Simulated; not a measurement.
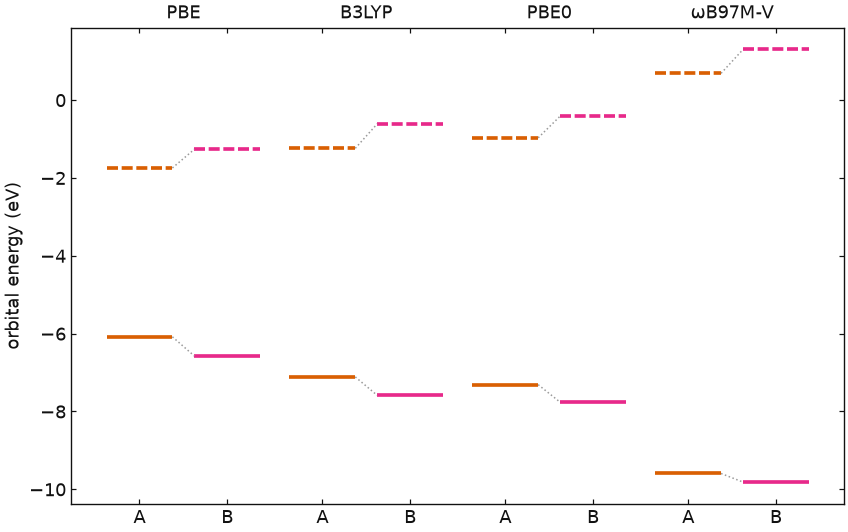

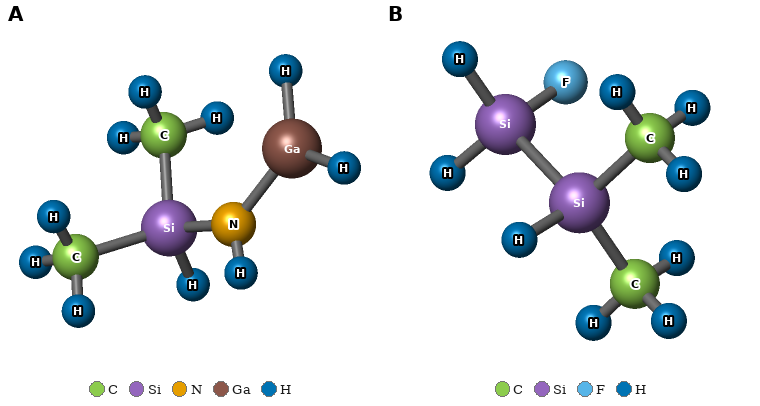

One change: A, C₂H₁₀GaNSi (SMILES C[SiH](C)[NH][GaH2]), becomes B, C₂H₉FSi₂ (SMILES C[SiH](C)[SiH2]F). GaNH₃ (bound through N) on Si is replaced by SiH₂F (bound through Si). HOMO (solid) and LUMO (dashed) computed in def2-TZVPP at PBE0-D4/def2-TZVP geometries, both minima by their frequencies, gas phase. Empty levels above zero depend strongly on the basis.

What does the change do to HOMO and LUMO?

Answer. PBE: the HOMO falls by 0.49 eV, the LUMO rises by 0.48 eV, and the separation goes from 4.34 to 5.31 eV. B3LYP: the HOMO falls by 0.47 eV, the LUMO rises by 0.63 eV, and the separation goes from 5.87 to 6.98 eV. PBE0: the HOMO falls by 0.45 eV, the LUMO rises by 0.56 eV, and the separation goes from 6.34 to 7.35 eV. ωB97M-V: the HOMO falls by 0.22 eV, the LUMO rises by 0.61 eV, and the separation goes from 10.28 to 11.12 eV.

Do the functionals agree on the effect?

Answer. They agree on the direction for both levels; the HOMO shift lies between −0.49 and −0.22 eV and the LUMO shift between 0.48 and 0.63 eV, while the separations themselves differ by up to 5.9 eV between functionals.

Known limits of this run: one conformer of each flexible molecule.
